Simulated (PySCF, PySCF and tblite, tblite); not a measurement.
# C₆H₁₁FO: conformers and averaged spectra, part 2 of 3

PySCF and tblite. Atoms count from 0. The steps go on from the part before.

### 5 Shieldings, conformer 1: B3LYP/pcSseg-1 in methanol

The job: settings as JSON, then the geometry in Å.

```
{"job": {"xc": "B3LYP", "basis": "pcSseg-1", "solvent": "methanol", "kind": "nmr", "pop": true}, "charge": 0, "multiplicity": 1}
F     -1.861229     2.112783     0.054648
C     -1.209949     1.122580    -0.689868
C     -1.509305    -0.215126    -0.005372
C     -0.501085    -1.308115    -0.360967
C      0.752221    -1.261770     0.514634
C      1.668992    -0.082781     0.196246
C      0.966691     1.273018     0.265376
O      0.101153     1.468330    -0.849460
H     -1.655300     1.177503    -1.692841
H     -2.516104    -0.514558    -0.299448
H     -1.517796    -0.057369     1.075300
H     -0.982470    -2.278419    -0.224281
H     -0.219869    -1.218837    -1.412187
H      1.317106    -2.186012     0.374195
H      0.451771    -1.216829     1.564599
H      2.071777    -0.195664    -0.812154
H      2.505102    -0.076834     0.897774
H      0.420311     1.394034     1.205594
H      1.708177     2.073318     0.190748
```

The log of the run:

```text
coarse grid: 15512 points
cycle   1  E = -410.1010400581  dE =  9.412e-01  |g| = 7.999e-01  |ddm| = 3.752e+00
cycle   2  E = -410.0013452703  dE =  9.969e-02  |g| = 1.123e+00  |ddm| = 1.252e+00
cycle   3  E = -410.2152886971  dE = -2.139e-01  |g| = 8.726e-02  |ddm| = 7.630e-01
cycle   4  E = -410.2164767075  dE = -1.188e-03  |g| = 4.143e-02  |ddm| = 8.535e-02
cycle   5  E = -410.2168281292  dE = -3.514e-04  |g| = 8.824e-03  |ddm| = 3.454e-02
cycle   6  E = -410.2168397465  dE = -1.162e-05  |g| = 3.680e-03  |ddm| = 7.693e-03
cycle   7  E = -410.2168420875  dE = -2.341e-06  |g| = 4.351e-04  |ddm| = 2.510e-03
final grid: 149152 points
cycle   8  E = -410.2988431621  dE = -8.091e-05  |g| = 9.117e-03  |ddm| = 4.002e-02
cycle   9  E = -410.2988279904  dE =  1.517e-05  |g| = 1.289e-02  |ddm| = 1.547e-02
cycle  10  E = -410.2988608849  dE = -3.289e-05  |g| = 9.202e-04  |ddm| = 8.896e-03
cycle  11  E = -410.2988610137  dE = -1.288e-07  |g| = 3.242e-04  |ddm| = 8.551e-04
cycle  12  E = -410.2988610339  dE = -2.020e-08  |g| = 6.602e-05  |ddm| = 2.857e-04
cycle  13  E = -410.2988610347  dE = -8.589e-10  |g| = 1.693e-05  |ddm| = 5.939e-05
converged SCF energy = -410.2988610347

GIAO shielding tensors (ppm)
atom      isotropic    diamagn.    paramagn.     s11        s22        s33       span
  0 F      316.507     475.538    -159.031    226.191    340.669    382.661    156.470
  1 C       62.433     241.601    -179.169     32.538     64.360     90.401     57.863
  2 C      141.047     250.848    -109.801    119.360    140.317    163.465     44.105
  3 C      155.335     247.942     -92.607    148.131    154.069    163.805     15.675
  4 C      145.603     246.380    -100.776    137.253    147.760    151.797     14.543
  5 C      145.438     247.149    -101.711    136.705    147.247    152.363     15.658
  6 C      113.273     245.764    -132.492     77.387    110.497    151.935     74.548
  7 O      228.645     399.416    -170.771    183.532    228.427    273.975     90.443
  8 H       25.806      28.681      -2.875     23.086     24.550     29.781      6.695
  9 H       29.351      29.830      -0.478     24.647     28.448     34.959     10.311
 10 H       29.903      32.167      -2.264     27.570     29.062     33.076      5.506
 11 H       30.063      30.057       0.005     24.145     28.809     37.234     13.089
 12 H       30.432      31.790      -1.359     27.742     28.440     35.113      7.371
 13 H       29.754      29.638       0.116     24.798     28.222     36.241     11.443
 14 H       30.381      31.337      -0.956     26.883     28.704     35.556      8.673
 15 H       30.174      30.627      -0.453     26.488     28.573     35.461      8.973
 16 H       30.054      29.365       0.689     25.368     28.188     36.605     11.237
 17 H       27.675      31.085      -3.411     23.832     27.540     31.652      7.820
 18 H       27.765      28.673      -0.909     22.118     27.699     33.477     11.358
```

It took 58 s on 1 thread of Arm Neoverse N1, shared host; peak memory 0.93 GiB.

Key values: HOMO -7.75 eV, LUMO 1.34 eV; dipole 2.95 D.

The fields below are evaluated on a grid from the run's orbitals.

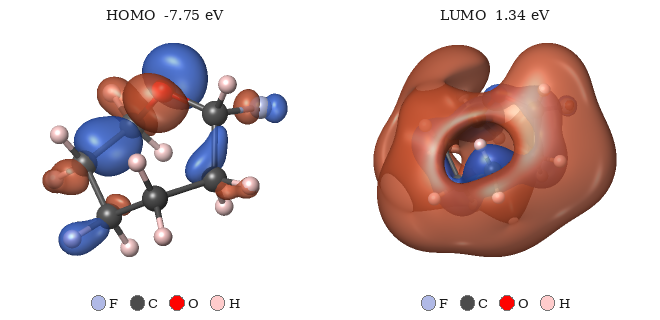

Frontier orbitals at B3LYP/pcSseg-1; each surface holds 70 % of the orbital's density, blue and red mark the sign.

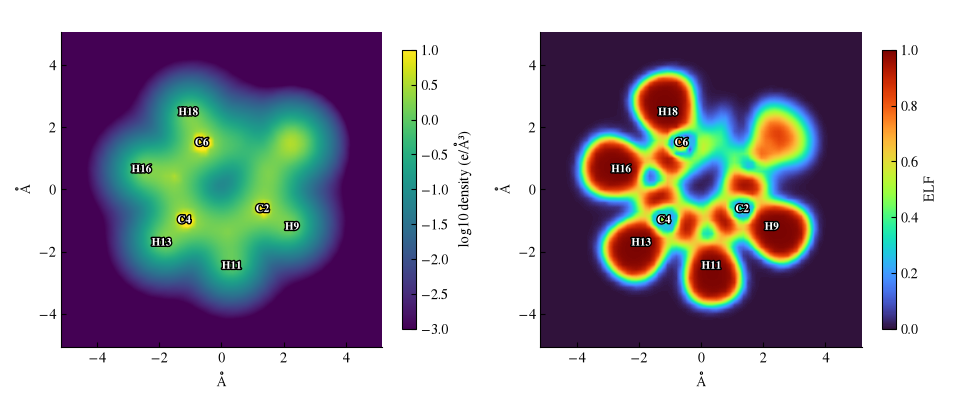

Density (left) and ELF (right) in a plane through or near 8 of the atoms.

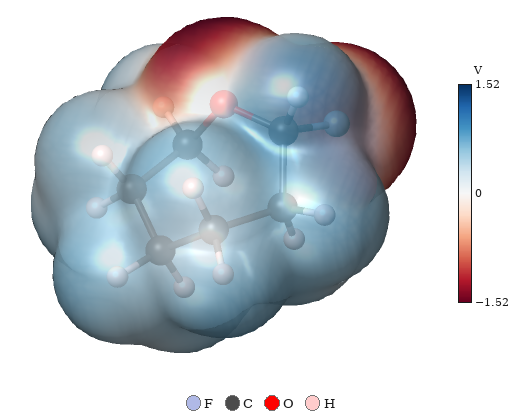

The potential that a unit positive charge feels on the 0.002 e/bohr³ surface, from -1.52 V near O7 to 0.86 V near H17.

### 6 Shieldings, conformer 2: B3LYP/pcSseg-1 in methanol

The job: settings as JSON, then the geometry in Å.

```
{"job": {"xc": "B3LYP", "basis": "pcSseg-1", "solvent": "methanol", "kind": "nmr", "pop": false}, "charge": 0, "multiplicity": 1}
F      1.353346     0.527789    -1.715136
C      1.517670     0.717836    -0.339260
C      1.337403    -0.632666     0.360834
C      0.188283    -1.473902    -0.197531
C     -1.196076    -0.923897     0.132303
C     -1.396513     0.514713    -0.341620
C     -0.604542     1.524477     0.486070
O      0.736419     1.764206     0.069273
H      2.554953     1.072522    -0.238657
H      1.199439    -0.442963     1.426595
H      2.266988    -1.190149     0.233922
H      0.301641    -1.542379    -1.280769
H      0.273780    -2.483670     0.209803
H     -1.362102    -0.969645     1.212265
H     -1.943722    -1.562295    -0.343021
H     -2.454350     0.770132    -0.254354
H     -1.114932     0.608532    -1.391122
H     -1.065435     2.513262     0.420963
H     -0.602053     1.217344     1.541981
```

The log of the run:

```text
coarse grid: 15512 points
cycle   1  E = -410.0978635485  dE =  9.457e-01  |g| = 8.004e-01  |ddm| = 3.762e+00
cycle   2  E = -409.9992495664  dE =  9.861e-02  |g| = 1.122e+00  |ddm| = 1.226e+00
cycle   3  E = -410.2122454123  dE = -2.130e-01  |g| = 8.772e-02  |ddm| = 7.416e-01
cycle   4  E = -410.2134544171  dE = -1.209e-03  |g| = 4.067e-02  |ddm| = 8.401e-02
cycle   5  E = -410.2138053293  dE = -3.509e-04  |g| = 8.836e-03  |ddm| = 3.490e-02
cycle   6  E = -410.2138179268  dE = -1.260e-05  |g| = 3.532e-03  |ddm| = 7.981e-03
cycle   7  E = -410.2138199384  dE = -2.012e-06  |g| = 3.993e-04  |ddm| = 2.292e-03
final grid: 149152 points
cycle   8  E = -410.2958035295  dE = -6.614e-05  |g| = 8.054e-03  |ddm| = 3.405e-02
cycle   9  E = -410.2957914950  dE =  1.203e-05  |g| = 1.120e-02  |ddm| = 1.396e-02
cycle  10  E = -410.2958182717  dE = -2.678e-05  |g| = 8.964e-04  |ddm| = 8.027e-03
cycle  11  E = -410.2958183901  dE = -1.184e-07  |g| = 3.241e-04  |ddm| = 8.354e-04
cycle  12  E = -410.2958184090  dE = -1.885e-08  |g| = 6.571e-05  |ddm| = 2.742e-04
cycle  13  E = -410.2958184097  dE = -6.654e-10  |g| = 3.171e-05  |ddm| = 6.030e-05
cycle  14  E = -410.2958184098  dE = -1.525e-10  |g| = 4.608e-06  |ddm| = 2.183e-05
converged SCF energy = -410.2958184098

GIAO shielding tensors (ppm)
atom      isotropic    diamagn.    paramagn.     s11        s22        s33       span
  0 F      308.870     479.676    -170.806    201.092    332.276    393.241    192.148
  1 C       64.033     239.839    -175.805     37.780     67.125     87.194     49.414
  2 C      146.009     250.678    -104.669    131.815    146.975    159.236     27.421
  3 C      156.447     246.440     -89.993    146.987    152.494    169.859     22.872
  4 C      145.976     246.723    -100.746    138.660    148.126    151.144     12.484
  5 C      148.307     249.291    -100.984    141.711    148.817    154.394     12.683
  6 C      106.289     244.501    -138.212     74.678    100.798    143.391     68.713
  7 O      221.466     397.355    -175.888    155.592    239.559    269.247    113.655
  8 H       25.624      27.650      -2.026     22.574     24.117     30.182      7.608
  9 H       29.983      31.613      -1.630     27.202     27.923     34.824      7.622
 10 H       29.468      29.620      -0.152     24.639     27.779     35.986     11.347
 11 H       29.919      31.235      -1.316     26.146     28.814     34.797      8.651
 12 H       30.170      29.684       0.486     24.667     28.466     37.377     12.710
 13 H       30.531      31.205      -0.674     26.679     28.620     36.293      9.615
 14 H       29.840      29.789       0.052     25.006     28.221     36.294     11.288
 15 H       29.974      29.674       0.300     24.486     28.608     36.828     12.342
 16 H       30.061      31.624      -1.563     27.076     29.274     33.833      6.758
 17 H       27.381      28.658      -1.277     21.986     27.526     32.630     10.645
 18 H       27.762      30.665      -2.902     24.053     27.004     32.229      8.176
```

It took 46 s on 1 thread of Arm Neoverse N1, shared host; peak memory 1.1 GiB.

Key values: HOMO -7.84 eV, LUMO 1.26 eV; dipole 2.94 D.

### 7 Shieldings, conformer 3: B3LYP/pcSseg-1 in methanol

The job: settings as JSON, then the geometry in Å.

```
{"job": {"xc": "B3LYP", "basis": "pcSseg-1", "solvent": "methanol", "kind": "nmr", "pop": false}, "charge": 0, "multiplicity": 1}
F      2.176225    -0.344407    -1.148569
C      1.732647    -0.361886     0.174403
C      0.583186    -1.370790     0.266652
C     -0.564005    -1.072788    -0.700462
C     -1.577126    -0.052619    -0.173084
C     -0.952146     1.127096     0.580105
C      0.386201     1.598721     0.009036
O      1.495428     0.919625     0.590997
H      2.594433    -0.706296     0.764691
H      0.230884    -1.396371     1.297990
H      1.009553    -2.346618     0.026528
H     -0.137139    -0.726137    -1.643138
H     -1.094132    -2.002622    -0.915963
H     -2.279091    -0.552904     0.497669
H     -2.151394     0.323744    -1.022201
H     -0.780081     0.860298     1.624758
H     -1.654352     1.962074     0.569536
H      0.412219     1.507192    -1.081525
H      0.558886     2.643939     0.275115
```

The log of the run:

```text
coarse grid: 15512 points
cycle   1  E = -410.0980772803  dE =  9.406e-01  |g| = 7.978e-01  |ddm| = 3.778e+00
cycle   2  E = -410.0004412412  dE =  9.764e-02  |g| = 1.116e+00  |ddm| = 1.241e+00
cycle   3  E = -410.2119267744  dE = -2.115e-01  |g| = 8.686e-02  |ddm| = 7.558e-01
cycle   4  E = -410.2131000124  dE = -1.173e-03  |g| = 4.044e-02  |ddm| = 8.265e-02
cycle   5  E = -410.2134415853  dE = -3.416e-04  |g| = 8.899e-03  |ddm| = 3.480e-02
cycle   6  E = -410.2134543046  dE = -1.272e-05  |g| = 3.480e-03  |ddm| = 7.971e-03
cycle   7  E = -410.2134563112  dE = -2.007e-06  |g| = 3.950e-04  |ddm| = 2.283e-03
final grid: 149152 points
cycle   8  E = -410.2947467682  dE = -8.495e-05  |g| = 8.828e-03  |ddm| = 4.173e-02
cycle   9  E = -410.2947328855  dE =  1.388e-05  |g| = 1.229e-02  |ddm| = 1.497e-02
cycle  10  E = -410.2947638729  dE = -3.099e-05  |g| = 9.672e-04  |ddm| = 8.611e-03
cycle  11  E = -410.2947640128  dE = -1.399e-07  |g| = 3.282e-04  |ddm| = 8.979e-04
cycle  12  E = -410.2947640329  dE = -2.014e-08  |g| = 7.305e-05  |ddm| = 3.027e-04
cycle  13  E = -410.2947640339  dE = -9.459e-10  |g| = 2.731e-05  |ddm| = 6.640e-05
converged SCF energy = -410.2947640339

GIAO shielding tensors (ppm)
atom      isotropic    diamagn.    paramagn.     s11        s22        s33       span
  0 F      332.836     477.983    -145.147    222.027    372.327    404.155    182.128
  1 C       66.591     240.455    -173.864     37.874     66.694     95.205     57.332
  2 C      144.180     249.926    -105.745    134.929    138.850    158.762     23.833
  3 C      160.716     247.578     -86.862    141.564    164.382    176.203     34.638
  4 C      153.788     245.253     -91.464    141.318    158.700    161.347     20.029
  5 C      147.846     248.164    -100.318    136.671    139.617    167.250     30.579
  6 C      115.792     245.723    -129.931     78.335    113.014    156.026     77.691
  7 O      217.732     398.272    -180.540    162.977    214.460    275.758    112.781
  8 H       25.693      27.801      -2.108     22.790     24.192     30.098      7.308
  9 H       30.005      31.684      -1.678     26.962     28.321     34.734      7.772
 10 H       29.661      29.800      -0.138     24.854     28.122     36.008     11.154
 11 H       29.568      31.809      -2.241     25.800     29.055     33.848      8.048
 12 H       30.096      29.879       0.217     24.383     28.645     37.259     12.876
 13 H       30.097      30.011       0.087     25.086     28.562     36.644     11.558
 14 H       30.139      30.003       0.136     25.201     28.489     36.727     11.526
 15 H       29.900      31.381      -1.481     26.963     28.168     34.568      7.605
 16 H       29.765      29.493       0.272     24.463     28.559     36.273     11.810
 17 H       27.622      31.026      -3.404     24.352     27.070     31.445      7.093
 18 H       27.832      28.871      -1.039     22.000     27.822     33.673     11.673
```

Run time: 44 s. Hardware: 1 thread of Arm Neoverse N1, shared host; peak memory 0.95 GiB.

In short: HOMO -7.66 eV, LUMO 1.21 eV; dipole 2.60 D.

### 8 Shieldings, conformer 4: B3LYP/pcSseg-1 in methanol

The job: settings as JSON, then the geometry in Å.

```
{"job": {"xc": "B3LYP", "basis": "pcSseg-1", "solvent": "methanol", "kind": "nmr", "pop": false}, "charge": 0, "multiplicity": 1}
F      0.565111    -0.934359     1.830706
C      1.019174    -1.168310     0.548539
C      1.666239     0.098231    -0.024335
C      0.772110     1.335292    -0.027189
C     -0.564737     1.115116    -0.733044
C     -1.506917     0.241453     0.095807
C     -1.305834    -1.259528    -0.118381
O      0.034485    -1.719723    -0.244579
H      1.789890    -1.951845     0.642439
H      1.962528    -0.151440    -1.044910
H      2.567285     0.305357     0.555936
H      0.584368     1.646113     1.003077
H      1.316573     2.142044    -0.522925
H     -0.398744     0.659194    -1.711341
H     -1.034822     2.087816    -0.891294
H     -2.545020     0.458768    -0.163377
H     -1.375654     0.481752     1.152364
H     -1.789968    -1.803471     0.704486
H     -1.765870    -1.573208    -1.059442
```

The log of the run:

```text
coarse grid: 15512 points
cycle   1  E = -410.0948917384  dE =  9.499e-01  |g| = 7.980e-01  |ddm| = 3.755e+00
cycle   2  E = -409.9987909841  dE =  9.610e-02  |g| = 1.109e+00  |ddm| = 1.259e+00
cycle   3  E = -410.2092909007  dE = -2.105e-01  |g| = 8.802e-02  |ddm| = 7.809e-01
cycle   4  E = -410.2104858284  dE = -1.195e-03  |g| = 4.055e-02  |ddm| = 8.573e-02
cycle   5  E = -410.2108253588  dE = -3.395e-04  |g| = 8.892e-03  |ddm| = 3.542e-02
cycle   6  E = -410.2108378743  dE = -1.252e-05  |g| = 3.438e-03  |ddm| = 8.136e-03
cycle   7  E = -410.2108398083  dE = -1.934e-06  |g| = 3.423e-04  |ddm| = 2.276e-03
final grid: 149152 points
cycle   8  E = -410.2927294652  dE = -6.264e-05  |g| = 9.016e-03  |ddm| = 3.288e-02
cycle   9  E = -410.2927145152  dE =  1.495e-05  |g| = 1.274e-02  |ddm| = 1.526e-02
cycle  10  E = -410.2927468192  dE = -3.230e-05  |g| = 8.521e-04  |ddm| = 8.801e-03
cycle  11  E = -410.2927469309  dE = -1.117e-07  |g| = 3.055e-04  |ddm| = 8.016e-04
cycle  12  E = -410.2927469488  dE = -1.784e-08  |g| = 5.722e-05  |ddm| = 2.740e-04
cycle  13  E = -410.2927469494  dE = -6.064e-10  |g| = 1.888e-05  |ddm| = 5.480e-05
converged SCF energy = -410.2927469494

GIAO shielding tensors (ppm)
atom      isotropic    diamagn.    paramagn.     s11        s22        s33       span
  0 F      340.256     478.839    -138.582    276.063    340.350    404.357    128.294
  1 C       63.476     239.493    -176.017     40.949     64.226     85.253     44.304
  2 C      139.389     248.945    -109.556    129.386    136.220    152.560     23.174
  3 C      152.098     246.328     -94.231    138.273    148.619    169.401     31.128
  4 C      151.916     247.316     -95.400    143.602    153.502    158.643     15.041
  5 C      144.581     249.604    -105.024    133.111    140.457    160.174     27.062
  6 C      110.910     241.173    -130.263     76.908    105.683    150.138     73.230
  7 O      246.007     399.987    -153.980    186.256    243.190    308.575    122.320
  8 H       25.524      27.593      -2.069     22.788     23.819     29.966      7.178
  9 H       30.264      30.793      -0.529     26.861     28.244     35.687      8.826
 10 H       29.607      29.399       0.207     25.559     27.765     35.497      9.938
 11 H       30.263      31.376      -1.112     27.202     28.321     35.267      8.065
 12 H       29.954      29.541       0.413     24.684     28.271     36.907     12.224
 13 H       30.407      31.696      -1.289     27.615     28.272     35.334      7.719
 14 H       29.826      30.109      -0.283     24.100     28.537     36.841     12.741
 15 H       29.774      29.840      -0.066     25.104     27.985     36.233     11.129
 16 H       29.968      32.310      -2.342     27.645     28.565     33.694      6.049
 17 H       27.432      28.655      -1.222     22.774     26.656     32.867     10.094
 18 H       27.783      28.946      -1.163     22.557     27.320     33.472     10.915
```

It took 44 s on 1 thread of Arm Neoverse N1, shared host; peak memory 0.95 GiB.

This run: HOMO -7.27 eV, LUMO 1.24 eV; dipole 1.72 D.

### 9 Shieldings, conformer 5: B3LYP/pcSseg-1 in methanol

The job: settings as JSON, then the geometry in Å.

```
{"job": {"xc": "B3LYP", "basis": "pcSseg-1", "solvent": "methanol", "kind": "nmr", "pop": false}, "charge": 0, "multiplicity": 1}
F      0.907986     2.216572    -0.767550
C      0.854524     1.479778     0.413274
C      1.619166     0.171602     0.190279
C      0.863339    -0.901864    -0.593399
C     -0.328924    -1.451810     0.192074
C     -1.615687    -0.637520     0.022712
C     -1.383893     0.872162    -0.090172
O     -0.445481     1.395114     0.844563
H      1.376451     2.093981     1.162506
H      1.886616    -0.223533     1.172171
H      2.540442     0.434195    -0.333899
H      0.539391    -0.508875    -1.558185
H      1.564636    -1.715559    -0.791594
H     -0.060463    -1.481923     1.250108
H     -0.531306    -2.477776    -0.121341
H     -2.270212    -0.841774     0.871118
H     -2.137547    -0.948812    -0.884527
H     -1.070213     1.135307    -1.104472
H     -2.318629     1.399988     0.118871
```

The log of the run:

```text
coarse grid: 15512 points
cycle   1  E = -410.0969354250  dE =  9.428e-01  |g| = 7.974e-01  |ddm| = 3.772e+00
cycle   2  E = -409.9985555770  dE =  9.838e-02  |g| = 1.116e+00  |ddm| = 1.269e+00
cycle   3  E = -410.2107712674  dE = -2.122e-01  |g| = 8.670e-02  |ddm| = 7.847e-01
cycle   4  E = -410.2119423957  dE = -1.171e-03  |g| = 4.007e-02  |ddm| = 8.437e-02
cycle   5  E = -410.2122792503  dE = -3.369e-04  |g| = 8.620e-03  |ddm| = 3.475e-02
cycle   6  E = -410.2122909968  dE = -1.175e-05  |g| = 3.480e-03  |ddm| = 7.822e-03
cycle   7  E = -410.2122930234  dE = -2.027e-06  |g| = 3.715e-04  |ddm| = 2.299e-03
final grid: 149152 points
cycle   8  E = -410.2935469458  dE = -7.058e-05  |g| = 8.224e-03  |ddm| = 3.732e-02
cycle   9  E = -410.2935347121  dE =  1.223e-05  |g| = 1.147e-02  |ddm| = 1.397e-02
cycle  10  E = -410.2935619005  dE = -2.719e-05  |g| = 8.407e-04  |ddm| = 8.007e-03
cycle  11  E = -410.2935620041  dE = -1.036e-07  |g| = 3.181e-04  |ddm| = 8.204e-04
cycle  12  E = -410.2935620229  dE = -1.874e-08  |g| = 6.379e-05  |ddm| = 2.896e-04
cycle  13  E = -410.2935620236  dE = -6.886e-10  |g| = 2.725e-05  |ddm| = 6.019e-05
converged SCF energy = -410.2935620236

GIAO shielding tensors (ppm)
atom      isotropic    diamagn.    paramagn.     s11        s22        s33       span
  0 F      332.016     477.120    -145.104    209.614    380.978    405.457    195.843
  1 C       65.309     239.835    -174.526     38.750     65.929     91.247     52.497
  2 C      136.673     249.419    -112.746    127.318    133.857    148.844     21.526
  3 C      158.473     247.146     -88.673    147.447    156.005    171.968     24.521
  4 C      151.565     246.760     -95.195    139.334    145.941    169.421     30.087
  5 C      148.827     247.217     -98.390    130.782    156.302    159.396     28.614
  6 C      118.445     244.803    -126.358     75.546    116.395    163.396     87.850
  7 O      243.209     399.264    -156.055    194.275    250.316    285.036     90.761
  8 H       25.649      27.740      -2.092     23.194     23.884     29.868      6.674
  9 H       30.034      31.025      -0.991     26.412     28.521     35.170      8.758
 10 H       29.580      29.644      -0.063     25.463     28.128     35.151      9.688
 11 H       30.004      31.818      -1.814     27.690     28.309     34.013      6.323
 12 H       30.084      29.891       0.193     24.205     28.722     37.324     13.119
 13 H       30.270      31.776      -1.506     26.815     28.879     35.116      8.301
 14 H       29.746      29.809      -0.063     24.487     28.507     36.243     11.756
 15 H       29.639      29.747      -0.108     24.965     28.064     35.887     10.922
 16 H       30.289      30.085       0.205     25.957     28.385     36.525     10.568
 17 H       27.221      30.985      -3.764     22.835     28.040     30.786      7.952
 18 H       27.849      28.584      -0.735     22.334     27.565     33.648     11.314
```

Wall time 44 s (1 thread of Arm Neoverse N1, shared host); peak memory 0.98 GiB.

This run: HOMO -7.50 eV, LUMO 1.23 eV; dipole 2.25 D.

[end of part 2 of 3]
